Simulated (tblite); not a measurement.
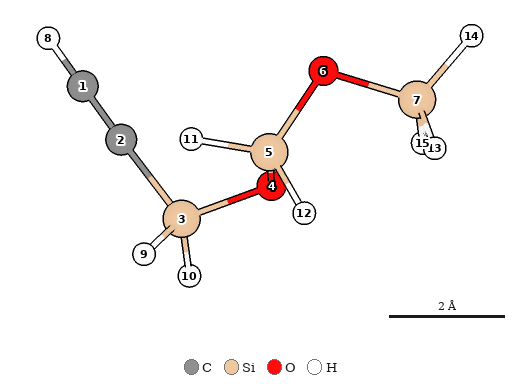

Figure 1. The starting structure (ball-and-stick view, seen at a tilt; atoms are numbered from 1 in the order of the input).

**Geometry relaxation, with input and output: C$_{2}$H$_{8}$O$_{2}$Si$_{3}$ (part 1 of 3)**

System: C$_{2}$H$_{8}$O$_{2}$Si$_{3}$, SMILES C#C[SiH2]O[SiH2]O[SiH3].
Method: GFN2-xTB geometry optimisation, gas phase (tblite 0.8.0).

It belongs to a series of runs on one base structure; here: H on Si replaced by ethynyl.

**Output**
```
step      E/eV     max force
  0    -592.64003    3.099
  1    -592.95059    2.149
  2    -593.15422    2.450
  3    -593.16891    4.017
  4    -593.27755    0.669
  5    -593.33073    0.710
  6    -593.40377    1.420
  7    -593.49091    1.589
  8    -593.57591    0.970
  9    -593.62521    0.588
 10    -593.67048    0.653
 11    -593.71176    0.802
 12    -593.76020    0.634
 13    -593.80915    0.571
 14    -593.85535    0.447
 15    -593.88654    0.417
 16    -593.90917    0.354
 17    -593.92699    0.274
 18    -593.93981    0.300
 19    -593.95412    0.362
 20    -593.97429    0.408
 21    -593.99421    0.334
 22    -594.00849    0.259
 23    -594.01593    0.251
 24    -594.02094    0.226
 25    -594.02689    0.228
 26    -594.03731    0.164
 27    -594.04183    0.185
 28    -594.04825    0.216
 29    -594.05184    0.178
 30    -594.05466    0.111
 31    -594.05661    0.124
 32    -594.05903    0.163
 33    -594.06191    0.160
 34    -594.06470    0.122
 35    -594.06659    0.089
 36    -594.06808    0.100
 37    -594.06992    0.127
 38    -594.07214    0.137
 39    -594.07405    0.085
 40    -594.07511    0.075
 41    -594.07607    0.075
 42    -594.07726    0.110
 43    -594.07871    0.110
 44    -594.08027    0.074
 45    -594.08105    0.049
 46    -594.08136    0.043
 47    -594.08167    0.044
 48    -594.08199    0.041
 49    -594.08234    0.054
 50    -594.08276    0.064
 51    -594.08315    0.053
 52    -594.08338    0.034
 53    -594.08347    0.025
 54    -594.08353    0.023
 55    -594.08359    0.023
 56    -594.08367    0.026
 57    -594.08377    0.035
 58    -594.08384    0.028
 59    -594.08391    0.026
 60    -594.08396    0.022
 61    -594.08401    0.021
 62    -594.08407    0.027
 63    -594.08416    0.035
 64    -594.08433    0.054
 65    -594.08459    0.064
 66    -594.08488    0.055
 67    -594.08512    0.036
 68    -594.08528    0.037
 69    -594.08540    0.042
 70    -594.08558    0.042
 71    -594.08583    0.041
 72    -594.08638    0.043
 73    -594.08660    0.040
 74    -594.08683    0.030
 75    -594.08692    0.027
 76    -594.08702    0.045
 77    -594.08718    0.044
 78    -594.08744    0.028
 79    -594.08766    0.027
 80    -594.08775    0.021
 81    -594.08784    0.022
 82    -594.08795    0.023
 83    -594.08817    0.035
 84    -594.08852    0.051
 85    -594.08884    0.052
 86    -594.08901    0.096
 87    -594.08956    0.057
 88    -594.08993    0.046
 89    -594.09046    0.046
 90    -594.09150    0.095
 91    -594.09241    0.080
 92    -594.09359    0.082
 93    -594.09519    0.123
 94    -594.09579    0.168
 95    -594.09672    0.061
 96    -594.09740    0.062
 97    -594.09827    0.092
 98    -594.09997    0.131
 99    -594.10127    0.115
100    -594.10294    0.087
101    -594.10426    0.100
102    -594.10624    0.098
103    -594.10780    0.238
104    -594.11252    0.189
105    -594.11801    0.174
106    -594.12050    0.337
107    -594.12171    0.296
108    -594.12613    0.317
109    -594.12714    0.256
110    -594.12838    0.091
111    -594.12970    0.120
112    -594.13042    0.095
113    -594.13095    0.053
114    -594.13169    0.063
115    -594.13214    0.071
116    -594.13279    0.078
117    -594.13342    0.069
118    -594.13383    0.045
119    -594.13405    0.041
120    -594.13427    0.036
121    -594.13455    0.043
122    -594.13477    0.042
123    -594.13490    0.027
124    -594.13495    0.017
125    -594.13498    0.012
126    -594.13500    0.011
127    -594.13503    0.016
128    -594.13507    0.019
129    -594.13512    0.028
130    -594.13517    0.029
131    -594.13521    0.018
132    -594.13524    0.011
133    -594.13526    0.012
134    -594.13528    0.012
135    -594.13531    0.013
136    -594.13535    0.013
137    -594.13540    0.014
138    -594.13544    0.011
139    -594.13547    0.012
140    -594.13549    0.011
141    -594.13552    0.015
142    -594.13559    0.018
143    -594.13571    0.021
144    -594.13588    0.031
145    -594.13611    0.045
146    -594.13638    0.058
147    -594.13673    0.055
148    -594.13717    0.043
149    -594.13760    0.046
150    -594.13795    0.050
151    -594.13761    0.110
152    -594.13837    0.031
153    -594.13856    0.030
154    -594.13905    0.045
155    -594.13941    0.033
156    -594.13970    0.028
157    -594.13980    0.031
158    -594.13993    0.027
159    -594.14006    0.027
160    -594.14036    0.031
161    -594.14053    0.036
162    -594.14078    0.045
163    -594.14104    0.049
164    -594.14138    0.050
165    -594.14182    0.064
166    -594.14244    0.072
167    -594.13705    0.310
168    -594.14345    0.079
169    -594.14407    0.059
170    -594.14402    0.237
171    -594.14588    0.050
172    -594.14685    0.050
173    -594.14239    0.327
174    -594.14780    0.047
175    -594.14840    0.049
176    -594.14473    0.299
177    -594.14939    0.033
178    -594.14987    0.039
179    -594.15012    0.098
180    -594.15060    0.029
181    -594.15072    0.025
182    -594.15084    0.013
183    -594.15086    0.011
184    -594.15089    0.009
```

**Trajectory as extended XYZ (Å, eV, eV/Å), 32 of the 185 frames kept, from step=0 to step=184**
```
15
Properties=species:S:1:pos:R:3:forces:R:3 step=0 energy=-592.64003
C    -3.5809    0.7339    0.8676   -0.3480   0.1840   0.4370
C    -2.8248    0.3728    0.0003   -0.4990   0.3060   0.7180
Si   -1.6392   -0.1616   -1.2840    0.9130   1.0460  -1.0370
O    -0.0650    0.3797   -0.8803   -0.9430  -2.6530   1.2940
Si    0.6048   -0.7966    0.1980    0.5160   1.5720   0.1840
O     1.5265   -0.0253    1.4228    0.3420  -0.2990  -2.7830
Si    2.9254    0.6059    0.6377   -0.6390  -0.1030   0.4730
H    -4.2566    1.0585    1.6466    0.5890  -0.3000  -0.7200
H    -1.7432   -1.6106   -1.3924    0.0870  -0.1080  -0.0570
H    -1.9945    0.4644   -2.5918    0.3600  -0.1000   0.5070
H    -0.4210   -1.6646    0.7816    0.3640   0.3880   0.3220
H     1.5067   -1.6253   -0.6317   -0.3370   0.2310   0.1190
H     3.7043   -0.5608    0.1693   -0.1430   0.2180   0.1130
H     3.7876    1.3984    1.5287   -0.4670  -0.2130   0.1270
H     2.4655    1.4391   -0.4944    0.2040  -0.1710   0.3020
15
Properties=species:S:1:pos:R:3:forces:R:3 step=6 energy=-593.40377
C    -3.5862    0.7419    0.8785    0.6350  -0.2790  -0.7430
C    -2.8208    0.3937    0.0078   -0.9890   0.4390   0.9190
Si   -1.6795   -0.1453   -1.3141    0.1590   0.1420  -0.3600
O    -0.1653    0.1935   -0.7946   -0.0520  -0.0910  -0.0190
Si    0.6195   -0.8243    0.1943    0.0390   0.4300   0.0040
O     1.5674   -0.0095    1.2264    0.0100   0.0100  -0.0760
Si    2.9506    0.6225    0.6200   -0.0990   0.0440   0.0450
H    -4.2467    1.0476    1.6307   -0.1240   0.0610   0.1810
H    -1.7361   -1.5850   -1.4092   -0.1930  -0.4260  -0.1600
H    -1.9327    0.5054   -2.5896    0.1990   0.1670   0.0090
H    -0.3569   -1.6052    0.8751   -0.1670  -0.2700   0.7340
H     1.4724   -1.6130   -0.6423    0.2420  -0.4430  -0.4410
H     3.6985   -0.5341    0.1815    0.3420  -0.1950  -0.1350
H     3.7078    1.3770    1.5892   -0.1390   0.0600   0.4050
H     2.5035    1.4427   -0.4757    0.1380   0.3520  -0.3620
15
Properties=species:S:1:pos:R:3:forces:R:3 step=12 energy=-593.76020
C    -3.6178    0.7652    0.8960   -0.3080   0.0990   0.2390
C    -2.9163    0.4376   -0.0236    0.2710  -0.2710  -0.5050
Si   -1.7503   -0.1665   -1.3681   -0.4190  -0.2220   0.3750
O    -0.2555    0.0427   -0.7600    0.0070  -0.0370  -0.0350
Si    0.6147   -0.9201    0.1977    0.1460  -0.2750  -0.0120
O     1.6048    0.0161    1.0605    0.0580  -0.0390   0.0310
Si    3.0069    0.6769    0.5732    0.1720   0.0050  -0.2830
H    -4.2684    1.0584    1.6842    0.2730  -0.0720  -0.2620
H    -1.8610   -1.6497   -1.5215   -0.2290   0.5110  -0.0850
H    -1.7897    0.6308   -2.5934    0.0090  -0.0470   0.1160
H    -0.2196   -1.5753    1.2103    0.2600   0.0670  -0.2150
H     1.4296   -1.7290   -0.7438   -0.3780   0.0520   0.3630
H     3.8268   -0.4980    0.1561   -0.0760   0.5030   0.0790
H     3.5233    1.3427    1.7724   -0.1070  -0.0720  -0.1550
H     2.6681    1.5760   -0.5618    0.3200  -0.2030   0.3480
15
Properties=species:S:1:pos:R:3:forces:R:3 step=18 energy=-593.93981
C    -3.6586    0.7676    0.8625   -0.1030   0.0340   0.1320
C    -3.0189    0.4197   -0.0920    0.0750  -0.0510  -0.0280
Si   -1.8347   -0.1842   -1.3700    0.0840  -0.0410  -0.0920
O    -0.3473   -0.1259   -0.7254   -0.0060   0.0010   0.1800
Si    0.6187   -0.9952    0.2253    0.0380  -0.1500  -0.0460
O     1.6673    0.0126    0.9069   -0.0220   0.0290  -0.0780
Si    3.0667    0.7335    0.5470    0.0770  -0.0220   0.0100
H    -4.2340    1.0690    1.6875   -0.1040   0.0650   0.0450
H    -2.0921   -1.5893   -1.6627   -0.1730  -0.0980  -0.0850
H    -1.6850    0.6936   -2.5137   -0.1030   0.1380  -0.1670
H    -0.0135   -1.5487    1.4143   -0.0990  -0.0720  -0.1790
H     1.2877   -1.8777   -0.7292   -0.0240  -0.1090   0.1870
H     3.9747   -0.3310    0.1374    0.1880  -0.0400   0.0070
H     3.3419    1.2956    1.8532    0.2010   0.2050   0.0860
H     2.9227    1.6684   -0.5631   -0.0280   0.1110   0.0280
15
Properties=species:S:1:pos:R:3:forces:R:3 step=24 energy=-594.02094
C    -3.6890    0.7640    0.8514    0.0690   0.0000  -0.0510
C    -3.0362    0.3930   -0.0886   -0.1100   0.1090   0.0870
Si   -1.8648   -0.1907   -1.3953   -0.0880   0.0750  -0.0490
O    -0.4246   -0.2159   -0.6469    0.0250  -0.0160  -0.1920
Si    0.6393   -1.0400    0.2343   -0.1560  -0.0190   0.0280
O     1.7153    0.0173    0.7890    0.0950  -0.0260  -0.0200
Si    3.1354    0.7584    0.5614    0.0350   0.0780   0.0540
H    -4.2519    1.0960    1.6753   -0.0840   0.0020  -0.0010
H    -2.2637   -1.5544   -1.7607    0.0570   0.0320  -0.0690
H    -1.7001    0.7479   -2.5167   -0.0210  -0.1280   0.1740
H     0.0034   -1.5903    1.4102   -0.0680  -0.0400   0.1770
H     1.2381   -2.0231   -0.6441    0.1520  -0.1130  -0.1230
H     4.1088   -0.2519    0.1503    0.0670  -0.0320   0.0920
H     3.3713    1.3615    1.8715    0.0640  -0.0320  -0.0630
H     3.0142    1.7361   -0.5130   -0.0390   0.1120  -0.0430
15
Properties=species:S:1:pos:R:3:forces:R:3 step=30 energy=-594.05466
C    -3.7086    0.7818    0.8632   -0.0600   0.0210  -0.0200
C    -3.0701    0.4179   -0.0887    0.0220  -0.0040   0.0530
Si   -1.9051   -0.1942   -1.3911   -0.0040  -0.0130   0.0420
O    -0.4580   -0.3169   -0.6648    0.0320  -0.0530  -0.0120
Si    0.6301   -1.0886    0.2405    0.0820   0.0110   0.0000
O     1.7612   -0.0178    0.6680    0.0160   0.0160   0.0210
Si    3.1669    0.7832    0.5529   -0.0100  -0.0180  -0.0230
H    -4.2982    1.1096    1.6716   -0.0130   0.0050  -0.0140
H    -2.3292   -1.5202   -1.8458   -0.0090  -0.0210   0.0130
H    -1.7006    0.7598   -2.4741   -0.0010   0.0780  -0.0170
H     0.0235   -1.5900    1.4682    0.0370   0.0970  -0.0400
H     1.2389   -2.0985   -0.6144    0.0170  -0.0550  -0.0170
H     4.1963   -0.2022    0.2075   -0.0160   0.0420   0.0210
H     3.3918    1.3753    1.8725   -0.0610  -0.0580  -0.0330
H     3.0566    1.8088   -0.4873   -0.0320  -0.0490   0.0260
15
Properties=species:S:1:pos:R:3:forces:R:3 step=36 energy=-594.06808
C    -3.7524    0.8027    0.8534    0.0180  -0.0170   0.0120
C    -3.0813    0.4277   -0.0719    0.0370  -0.0210  -0.0020
Si   -1.9274   -0.1958   -1.3865   -0.0290  -0.0030   0.0690
O    -0.4998   -0.4637   -0.6643    0.0560   0.0750  -0.0200
Si    0.6612   -1.1296    0.2330   -0.0240  -0.0580  -0.0450
O     1.8009   -0.0324    0.5491   -0.0370   0.0050  -0.0390
Si    3.1883    0.7993    0.5416   -0.0020  -0.0240  -0.0250
H    -4.3389    1.1263    1.6673   -0.0110   0.0080  -0.0770
H    -2.3957   -1.4858   -1.9026   -0.0360   0.0270   0.0120
H    -1.6797    0.8075   -2.4222    0.0010   0.0120   0.0440
H     0.1014   -1.5138    1.5208    0.0230   0.0010  -0.0070
H     1.2276   -2.1847   -0.6002    0.0400  -0.0120   0.0560
H     4.2679   -0.1403    0.2459    0.0250  -0.0310  -0.0340
H     3.3276    1.3434    1.8859   -0.0340   0.0360   0.0870
H     3.0959    1.8474   -0.4711   -0.0300   0.0020  -0.0310
15
Properties=species:S:1:pos:R:3:forces:R:3 step=42 energy=-594.07726
C    -3.7683    0.8068    0.8504    0.0190  -0.0080   0.0010
C    -3.0713    0.4222   -0.0502    0.0160  -0.0260   0.0290
Si   -1.9283   -0.1990   -1.3670    0.0920   0.0140  -0.0580
O    -0.4809   -0.4887   -0.6901   -0.0130  -0.0210  -0.0250
Si    0.6762   -1.1530    0.2154   -0.0070   0.0570   0.0220
O     1.8099   -0.0403    0.4979    0.0390  -0.0220  -0.0470
Si    3.1922    0.7985    0.5375   -0.0050   0.0100   0.0350
H    -4.3756    1.1434    1.6396   -0.0610   0.0330   0.0220
H    -2.4361   -1.4612   -1.9142    0.0080   0.0090   0.0370
H    -1.6834    0.8322   -2.3759    0.0020   0.0030   0.0190
H     0.1331   -1.4813    1.5244   -0.0270  -0.0480   0.0000
H     1.2502   -2.2376   -0.5712    0.0030   0.0020   0.0170
H     4.2988   -0.1202    0.2547   -0.0480   0.0130  -0.0130
H     3.2913    1.3339    1.8961   -0.0250  -0.0130  -0.0290
H     3.0878    1.8524   -0.4694    0.0080  -0.0040  -0.0110
15
Properties=species:S:1:pos:R:3:forces:R:3 step=47 energy=-594.08167
C    -3.7817    0.8118    0.8511   -0.0090   0.0080   0.0020
C    -3.0563    0.4118   -0.0205    0.0200   0.0020   0.0010
Si   -1.9218   -0.1943   -1.3566   -0.0170  -0.0010   0.0270
O    -0.4738   -0.5434   -0.7151    0.0140   0.0000   0.0140
Si    0.6895   -1.1684    0.2099   -0.0060  -0.0270   0.0080
O     1.8357   -0.0562    0.4212   -0.0200  -0.0010   0.0100
Si    3.1965    0.8066    0.5364   -0.0070   0.0070  -0.0320
H    -4.4199    1.1631    1.6116    0.0090  -0.0100  -0.0090
H    -2.4674   -1.4334   -1.9176    0.0170  -0.0020   0.0070
H    -1.6802    0.8640   -2.3354    0.0220   0.0120  -0.0040
H     0.1550   -1.4632    1.5316   -0.0210  -0.0100  -0.0110
H     1.2635   -2.2796   -0.5375   -0.0100  -0.0130  -0.0010
H     4.3164   -0.0953    0.2632    0.0030   0.0030   0.0020
H     3.2504    1.3228    1.9038   -0.0200  -0.0030  -0.0180
H     3.0898    1.8617   -0.4679    0.0270   0.0340   0.0040
```

The GFN2-xTB geometry optimisation behind this (15 atoms in its input) needed 2.4 s on one thread of Arm Neoverse N1, with a peak memory of 0.18 GiB. The host was shared, so the time is rough.
